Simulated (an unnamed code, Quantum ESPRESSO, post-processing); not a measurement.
# 1T-SiS2, layer by layer, part 3 of 7

Aim: screening, gap and ionisation potential of 1T-SiS2 against the number of layers.

Quantum ESPRESSO 7.5; plane-wave DFT, RPBE, GBRV ultrasoft pseudopotentials made under PBE; geometry by the unnamed code with PAW datasets.

So far. Step 3 (Self-consistent run, 1 layer: no field): The run needed 11 iterations to bring the estimated error under 1e-09 Ry; the largest force on any atom, held or free, is 0.06 eV/Å. Step 6 (Potential by pp.x, 1 layer): The slope in the vacuum is 0.100 eV/Å for an applied 0.10 V/Å, as it should be.

## 7. Bands along a path, 1 layer: no field

The density is frozen and the levels are solved along a path.

n1.f0.bands.in reads:

```
&control
  prefix = 'n1.f0.bands'
  outdir = './out'
  pseudo_dir = './pseudo'
  calculation = 'bands'
  tefield = .true.
  dipfield = .true.
/
&system
  ibrav = 0
  nat = 3
  ntyp = 2
  ecutwfc = 40
  ecutrho = 200
  input_dft = 'rpbe'
  occupations = 'smearing'
  smearing = 'fd'
  degauss = 0.004
  edir = 3
  emaxpos = 0.97
  eopreg = 0.04
  eamp = 0.0
  nbnd = 12
/
&electrons
  conv_thr = 1e-07
  mixing_beta = 0.4
  electron_maxstep = 120
  mixing_mode = 'local-TF'
/
ATOMIC_SPECIES
  S   32.0600  s_pbe_v1.4.uspp.F.UPF
  Si  28.0850  si_pbe_v1.uspp.F.UPF
CELL_PARAMETERS angstrom
  3.29997924577640 0.00000000000000 0.00000000000000
  -1.64998962288820 2.85786585880378 0.00000000000000
  0.00000000000000 0.00000000000000 18.78885438200000
ATOMIC_POSITIONS crystal
  S   0.666666666667 0.333333333333 0.429540575772
  Si  -0.000000000000 -0.000000000000 0.499999999889
  S   0.333333333333 0.666666666667 0.570459424339
K_POINTS crystal_b
4
  0.0000000000 0.0000000000 0.0000000000 12
  0.5000000000 0.0000000000 0.0000000000 12
  0.3333333333 0.3333333333 0.0000000000 12
  0.0000000000 0.0000000000 0.0000000000 1
```

Run with:

```console
cp -r out/n1.f0.save out/n1.f0.bands.save
cp out/n1.f0.xml out/n1.f0.bands.xml
OMP_NUM_THREADS=1 mpirun -n 4 pw.x -nk 4 -in n1.f0.bands.in > n1.f0.bands.out
```

What it wrote:

```text
[banner, memory and clock lines left out]
Program PWSCF v.7.5 starts

          URL

     Presently no symmetry can be used with electric field

     IMPORTANT: XC functional enforced from input :
     Exchange-correlation= RPBE
                           (   1   4  44   4   0   0   0)
     Any further DFT definition will be discarded
     Please, verify this is what you really want

     Atomic positions and unit cell read from directory:
     ./out/n1.f0.bands.save/

     G-vector sticks info

     bravais-lattice index     =            0
     lattice parameter (alat)  =       6.2361  a.u.
     unit-cell volume          =    1195.7763 (a.u.)^3
     number of atoms/cell      =            3
     number of atomic types    =            2
     number of electrons       =        16.00
     number of Kohn-Sham states=           12
     kinetic-energy cutoff     =      40.0000  Ry
     charge density cutoff     =     200.0000  Ry
     Exchange-correlation= RPBE
                           (   1   4  44   4   0   0   0)

     celldm(1)=   6.236057  celldm(2)=   0.000000  celldm(3)=   0.000000
     celldm(4)=   0.000000  celldm(5)=   0.000000  celldm(6)=   0.000000

     crystal axes: (cart. coord. in units of alat)
               a(1) = (   1.000000   0.000000   0.000000 )
               a(2) = (  -0.500000   0.866025   0.000000 )
               a(3) = (   0.000000   0.000000   5.693628 )

     reciprocal axes: (cart. coord. in units 2 pi/alat)
               b(1) = (  1.000000  0.577350 -0.000000 )
               b(2) = (  0.000000  1.154701  0.000000 )
               b(3) = (  0.000000 -0.000000  0.175635 )

     PseudoPot. # 1 for S  read from file:
     ./pseudo/s_pbe_v1.4.uspp.F.UPF
     Pseudo is Ultrasoft + core correction, Zval =  6.0
     Generated by new atomic code, or converted to UPF format
     Using radial grid of  907 points,  6 beta functions with:
                l(1) =   0
                l(2) =   0
                l(3) =   1
                l(4) =   1
                l(5) =   2
                l(6) =   2
     Q(r) pseudized with  8 coefficients,  rinner =    1.300   1.300   1.300
                                                       1.300   1.300

     PseudoPot. # 2 for Si read from file:
     ./pseudo/si_pbe_v1.uspp.F.UPF
     Pseudo is Ultrasoft + core correction, Zval =  4.0
     Generated by new atomic code, or converted to UPF format
     Using radial grid of  899 points,  6 beta functions with:
                l(1) =   0
                l(2) =   0
                l(3) =   1
                l(4) =   1
                l(5) =   2
                l(6) =   2
     Q(r) pseudized with  8 coefficients,  rinner =    0.900   0.900   0.900
                                                       0.900   0.900

     atomic species   valence    mass     pseudopotential
     S                 6.00    32.06000     S ( 1.00)
     Si                4.00    28.08500     Si( 1.00)

     No symmetry found

   Cartesian axes

     site n.     atom                  positions (alat units)
         1        S      tau(   1) = (   0.5000000   0.2886751   2.4456443  )
         2        Si     tau(   2) = (   0.0000000   0.0000000   2.8468140  )
         3        S      tau(   3) = (  -0.0000000   0.5773503   3.2479838  )

     number of k points=    37  Fermi-Dirac smearing, width (Ry)=  0.0040
                       cart. coord. in units 2pi/alat
        k(    1) = (   0.0000000   0.0000000   0.0000000), wk =   0.0540541
        k(    2) = (   0.0416667   0.0240563   0.0000000), wk =   0.0540541
        k(    3) = (   0.0833333   0.0481125   0.0000000), wk =   0.0540541
        k(    4) = (   0.1250000   0.0721688   0.0000000), wk =   0.0540541
        k(    5) = (   0.1666667   0.0962250   0.0000000), wk =   0.0540541
        k(    6) = (   0.2083333   0.1202813   0.0000000), wk =   0.0540541
        k(    7) = (   0.2500000   0.1443376   0.0000000), wk =   0.0540541
        k(    8) = (   0.2916667   0.1683938   0.0000000), wk =   0.0540541
        k(    9) = (   0.3333333   0.1924501   0.0000000), wk =   0.0540541
        k(   10) = (   0.3750000   0.2165064   0.0000000), wk =   0.0540541
        k(   11) = (   0.4166667   0.2405626   0.0000000), wk =   0.0540541
        k(   12) = (   0.4583333   0.2646189   0.0000000), wk =   0.0540541
        k(   13) = (   0.5000000   0.2886751   0.0000000), wk =   0.0540541
        k(   14) = (   0.4861111   0.3127314   0.0000000), wk =   0.0540541
        k(   15) = (   0.4722222   0.3367877   0.0000000), wk =   0.0540541
        k(   16) = (   0.4583333   0.3608439   0.0000000), wk =   0.0540541
        k(   17) = (   0.4444444   0.3849002   0.0000000), wk =   0.0540541
        k(   18) = (   0.4305556   0.4089564   0.0000000), wk =   0.0540541
        k(   19) = (   0.4166667   0.4330127   0.0000000), wk =   0.0540541
        k(   20) = (   0.4027778   0.4570690   0.0000000), wk =   0.0540541
        k(   21) = (   0.3888889   0.4811252   0.0000000), wk =   0.0540541
        k(   22) = (   0.3750000   0.5051815   0.0000000), wk =   0.0540541
        k(   23) = (   0.3611111   0.5292377   0.0000000), wk =   0.0540541
        k(   24) = (   0.3472222   0.5532940   0.0000000), wk =   0.0540541
        k(   25) = (   0.3333333   0.5773503   0.0000000), wk =   0.0540541
        k(   26) = (   0.3055556   0.5292377   0.0000000), wk =   0.0540541
        k(   27) = (   0.2777778   0.4811252   0.0000000), wk =   0.0540541
        k(   28) = (   0.2500000   0.4330127   0.0000000), wk =   0.0540541
        k(   29) = (   0.2222222   0.3849002   0.0000000), wk =   0.0540541
        k(   30) = (   0.1944444   0.3367877   0.0000000), wk =   0.0540541
        k(   31) = (   0.1666667   0.2886751   0.0000000), wk =   0.0540541
        k(   32) = (   0.1388889   0.2405626   0.0000000), wk =   0.0540541
        k(   33) = (   0.1111111   0.1924501   0.0000000), wk =   0.0540541
        k(   34) = (   0.0833333   0.1443376   0.0000000), wk =   0.0540541
        k(   35) = (   0.0555556   0.0962250   0.0000000), wk =   0.0540541
        k(   36) = (   0.0277778   0.0481125   0.0000000), wk =   0.0540541
        k(   37) = (   0.0000000   0.0000000   0.0000000), wk =   0.0540541

     Dense  grid:    56961 G-vectors     FFT dimensions: (  30,  30, 160)

     Smooth grid:    41051 G-vectors     FFT dimensions: (  25,  25, 144)

     The potential is recalculated from file :
     ./out/n1.f0.bands.save/charge-density

     negative rho (up, down):  3.641E-04 0.000E+00

     Adding external electric field

     Computed dipole along edir(3) :
        Dipole               -0.0000 Ry au,         -0.0000 Debye
        Dipole field         -0.0000 Ry au,

        Potential amp.        0.0000 Ry
        Total length         34.0856 bohr

     Starting wfcs are   12 randomized atomic wfcs

     Band Structure Calculation
     Davidson diagonalization with overlap

     ethr =  6.25E-10,  avg # of iterations = 55.9

     End of band structure calculation

          k = 0.0000 0.0000 0.0000 (  5159 PWs)   bands (ev):

   -17.7140 -15.1316  -7.9204  -3.6447  -2.9881  -2.9881  -2.9272  -2.9272
     1.3484   2.0571   2.6731   2.6731

          k = 0.0417 0.0241 0.0000 (  5135 PWs)   bands (ev):

   -17.6883 -15.1137  -7.9083  -3.6510  -3.3460  -3.2235  -2.8910  -2.7476
     1.4595   2.1968   2.6363   2.7242

          k = 0.0833 0.0481 0.0000 (  5125 PWs)   bands (ev):

   -17.6115 -15.0604  -7.8751  -4.0381  -3.5760  -3.5208  -3.1271  -2.6124
     1.6133   2.4063   2.8017   2.8750

          k = 0.1250 0.0722 0.0000 (  5117 PWs)   bands (ev):

   -17.4843 -14.9742  -7.8317  -4.7832  -3.8323  -3.5892  -3.5035  -2.5537
     1.4855   2.6339   3.1139   3.2418

          k = 0.1667 0.0962 0.0000 (  5105 PWs)   bands (ev):

   -17.3080 -14.8590  -7.8046  -5.5519  -4.1407  -4.0514  -3.4902  -2.5635
     1.1491   2.9089   3.4135   3.6127

          k = 0.2083 0.1203 0.0000 (  5087 PWs)   bands (ev):

   -17.0847 -14.7215  -7.8566  -6.2443  -4.5494  -4.4328  -3.4404  -2.6246
     0.7500   3.0759   3.6589   3.7290

          k = 0.2500 0.1443 0.0000 (  5129 PWs)   bands (ev):

   -16.8174 -14.5717  -8.1017  -6.7493  -4.9825  -4.6991  -3.3968  -2.7165
     0.3453   3.0637   3.6158   4.0092

          k = 0.2917 0.1684 0.0000 (  5113 PWs)   bands (ev):

   -16.5109 -14.4249  -8.5673  -7.0674  -5.2762  -4.9329  -3.3712  -2.8210
    -0.0380   2.9557   3.4540   4.2164

          k = 0.3333 0.1925 0.0000 (  5107 PWs)   bands (ev):

   -16.1722 -14.3030  -9.1052  -7.3525  -5.3846  -5.1294  -3.3735  -2.9231
    -0.3829   2.8508   3.2319   4.3433

          k = 0.3750 0.2165 0.0000 (  5117 PWs)   bands (ev):

   -15.8126 -14.2344  -9.5920  -7.6581  -5.3400  -5.2851  -3.4086  -3.0123
    -0.6744   2.7870   3.0266   4.4077

          k = 0.4167 0.2406 0.0000 (  5105 PWs)   bands (ev):

   -15.4516 -14.2469  -9.9636  -7.9382  -5.3979  -5.2208  -3.4707  -3.0807
    -0.8970   2.7479   2.8993   4.3688

          k = 0.4583 0.2646 0.0000 (  5114 PWs)   bands (ev):

   -15.1296 -14.3432 -10.1896  -8.1347  -5.4661  -5.1041  -3.5356  -3.1236
    -1.0367   2.6908   2.8862   4.1691

          k = 0.5000 0.2887 0.0000 (  5116 PWs)   bands (ev):

   -14.9682 -14.4269 -10.2642  -8.2055  -5.4889  -5.0554  -3.5645  -3.1382
    -1.0843   2.6635   2.8993   4.0897

          k = 0.4861 0.3127 0.0000 (  5104 PWs)   bands (ev):

   -14.9624 -14.4224 -10.2647  -8.1975  -5.5504  -5.0631  -3.5495  -3.1734
    -1.0249   2.7219   2.9141   4.0976

          k = 0.4722 0.3368 0.0000 (  5104 PWs)   bands (ev):

   -14.9453 -14.4092 -10.2667  -8.1733  -5.7180  -5.0884  -3.5129  -3.2705
    -0.8571   2.8891   2.9594   4.1216

          k = 0.4583 0.3608 0.0000 (  5114 PWs)   bands (ev):

   -14.9169 -14.3879 -10.2716  -8.1331  -5.9544  -5.1382  -3.4703  -3.4070
    -0.6086   3.0384   3.1443   4.1638

          k = 0.4444 0.3849 0.0000 (  5118 PWs)   bands (ev):

   -14.8778 -14.3600 -10.2814  -8.0771  -6.2224  -5.2231  -3.5527  -3.4319
    -0.3170   3.1554   3.4552   4.1257

          k = 0.4306 0.4090 0.0000 (  5108 PWs)   bands (ev):

   -14.8286 -14.3273 -10.2987  -8.0056  -6.4929  -5.3539  -3.6782  -3.4020
    -0.0224   3.3116   3.7722   4.0386

          k = 0.4167 0.4330 0.0000 (  5120 PWs)   bands (ev):

   -14.7703 -14.2926 -10.3263  -7.9190  -6.7442  -5.5347  -3.7638  -3.3824
     0.2383   3.4838   4.0177   4.0327

          k = 0.4028 0.4571 0.0000 (  5112 PWs)   bands (ev):

   -14.7038 -14.2595 -10.3657  -7.8179  -6.9602  -5.7585  -3.8040  -3.3742
     0.4379   3.6016   4.1585   4.2037

          k = 0.3889 0.4811 0.0000 (  5102 PWs)   bands (ev):

   -14.6307 -14.2329 -10.4161  -7.7036  -7.1302  -6.0102  -3.8042  -3.3794
     0.5670   3.6616   4.2362   4.5631

          k = 0.3750 0.5052 0.0000 (  5084 PWs)   bands (ev):

   -14.5526 -14.2184 -10.4730  -7.5786  -7.2485  -6.2717  -3.7732  -3.3999
     0.6338   3.7242   4.2714   5.0396

          k = 0.3611 0.5292 0.0000 (  5072 PWs)   bands (ev):

   -14.4718 -14.2225 -10.5279  -7.4489  -7.3143  -6.5237  -3.7194  -3.4378
     0.6579   3.8120   4.2589   5.3241

          k = 0.3472 0.5533 0.0000 (  5068 PWs)   bands (ev):

   -14.3905 -14.2518 -10.5694  -7.3346  -7.3310  -6.7354  -3.6497  -3.4943
     0.6603   3.9266   4.1889   5.3329

          k = 0.3333 0.5774 0.0000 (  5058 PWs)   bands (ev):

   -14.3118 -14.3117 -10.5856  -7.3047  -7.3047  -6.8297  -3.5694  -3.5694
     0.6583   4.0640   4.0640   5.3313

          k = 0.3056 0.5292 0.0000 (  5076 PWs)   bands (ev):

   -14.5320 -14.1746 -10.5071  -7.5526  -7.1528  -6.5850  -3.7664  -3.3952
     0.6811   3.7252   4.3872   5.3265

          k = 0.2778 0.4811 0.0000 (  5078 PWs)   bands (ev):

   -14.8695 -14.0868 -10.2627  -7.7699  -6.9194  -6.1713  -3.9916  -3.2290
     0.7587   3.3956   4.7329   5.2417

          k = 0.2500 0.4330 0.0000 (  5108 PWs)   bands (ev):

   -15.2788 -14.0699  -9.8727  -7.8171  -6.6683  -5.7057  -4.1806  -3.0992
     0.8713   3.1627   4.9702   4.9925

          k = 0.2222 0.3849 0.0000 (  5118 PWs)   bands (ev):

   -15.7132 -14.1301  -9.3779  -7.6710  -6.4669  -5.2133  -4.2527  -3.0263
     0.9824   3.0574   4.5354   4.9783

          k = 0.1944 0.3368 0.0000 (  5128 PWs)   bands (ev):

   -16.1386 -14.2554  -8.8296  -7.3402  -6.3494  -4.7156  -4.1505  -3.0161
     1.0686   3.0622   4.1399   4.6964

          k = 0.1667 0.2887 0.0000 (  5122 PWs)   bands (ev):

   -16.5327 -14.4215  -8.3088  -6.8506  -6.2440  -4.2393  -3.8971  -3.0560
     1.1385   3.0949   3.8669   4.2235

          k = 0.1389 0.2406 0.0000 (  5112 PWs)   bands (ev):

   -16.8812 -14.6021  -7.9444  -6.2359  -5.9800  -3.8247  -3.5742  -3.1114
     1.2264   3.0331   3.7549   3.7689

          k = 0.1111 0.1925 0.0000 (  5105 PWs)   bands (ev):

   -17.1751 -14.7751  -7.8076  -5.5325  -5.4549  -3.5578  -3.2612  -3.1004
     1.3642   2.8805   3.3558   3.7035

          k = 0.0833 0.1443 0.0000 (  5105 PWs)   bands (ev):

   -17.4085 -14.9239  -7.8131  -4.7847  -4.7538  -3.5119  -3.0118  -2.9525
     1.5432   2.7114   2.9763   3.5925

          k = 0.0556 0.0962 0.0000 (  5139 PWs)   bands (ev):

   -17.5775 -15.0371  -7.8619  -4.0617  -4.0127  -3.5400  -2.8554  -2.8124
     1.6463   2.5279   2.6720   3.1216

          k = 0.0278 0.0481 0.0000 (  5131 PWs)   bands (ev):

   -17.6797 -15.1077  -7.9044  -3.6559  -3.3684  -3.3527  -2.8156  -2.7886
     1.4902   2.2391   2.6198   2.7528

          k = 0.0000 0.0000 0.0000 (  5159 PWs)   bands (ev):

   -17.7140 -15.1316  -7.9204  -3.6447  -2.9881  -2.9881  -2.9272  -2.9272
     1.3484   2.0571   2.6731   2.6731

     XML data file, pseudopotentials, collected wavefunctions

Note: The following floating-point exceptions are signalling: IEEE_UNDERFLOW_FLAG
Note: The following floating-point exceptions are signalling: IEEE_UNDERFLOW_FLAG
Note: The following floating-point exceptions are signalling: IEEE_UNDERFLOW_FLAG
Note: The following floating-point exceptions are signalling: IEEE_UNDERFLOW_FLAG
```

Hardware: 4 MPI ranks of Arm Neoverse V2, shared host.

Read from the output:

- dipole along the normal: 0 e·Å
- valence top, on the run's zero: -2.554 eV
- conduction bottom, on the run's zero: -1.084 eV
- gap by band count: 1.469 eV

Band numbers count within the set of bands kept for display. Electronic bands along the path, in eV, zero at the highest filled level of the SCF mesh; v1 is the highest filled band, c1 the lowest empty one:

```tsv
point	v4	v3	v2	v1	c1	c2	c3	c4
Γ	-0.42	-0.42	-0.36	-0.36	3.91	4.62	5.24	5.24
M	-2.93	-2.49	-1.00	-0.57	1.48	5.23	5.46	6.65
K	-4.74	-4.27	-1.01	-1.01	3.22	6.63	6.63	7.90
Γ	-0.42	-0.42	-0.36	-0.36	3.91	4.62	5.24	5.24
```

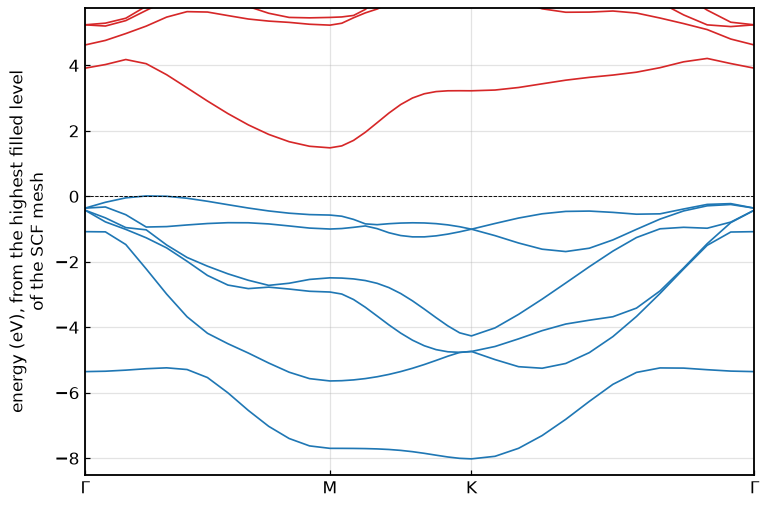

Electronic bands along the path; lines of filled and empty bands in two colours.

Along this path the valence top lies between Γ and M and the conduction bottom at M.

## 8. Polarisability from the dipole between 0 and 0.1 V/A, 1 layer

This step gave:

| Quantity | Value |
| --- | --- |
| change of slope in the vacuum | 0.10000 eV/Å |
| polarisability a cell | 3.427 Å³ |
| sheet polarisability 4πα/A | 4.566 Å |

Table of change of the potential energy, second field less first by z:

```tsv
z (Å)	change of the potential energy, second field less first (eV)
0	-0.355
1	-0.610
2	-0.510
3	-0.410
4	-0.310
5	-0.211
6	-0.114
7	-0.0363
8	-0.00943
9	-0.00584
10	0.00718
11	0.0123
12	0.0500
13	0.135
14	0.233
15	0.333
16	0.433
17	0.533
18	0.633
```

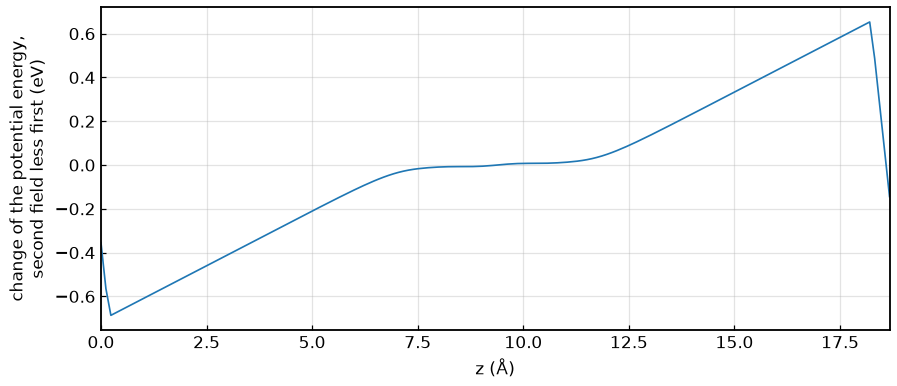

Change of the potential energy, second field less first, plotted against z.

(Part 3 of 7 ends here.)

[Logs are printed without paths, hosts, clocks, repeated set-up lines and the standing remarks that a program may print on its own settings, such as how far it seeks lower states.]

[Hosts, paths, dates, database ids (printed as entryN), source tags and the programs' standing remarks are cut or masked in the printed files.]

[Maps of the electrostatic potential energy from the unnamed code leave out the sawtooth potential of an applied field or a dipole correction, so their vacuum need not be flat; planar profiles and work functions include it.]
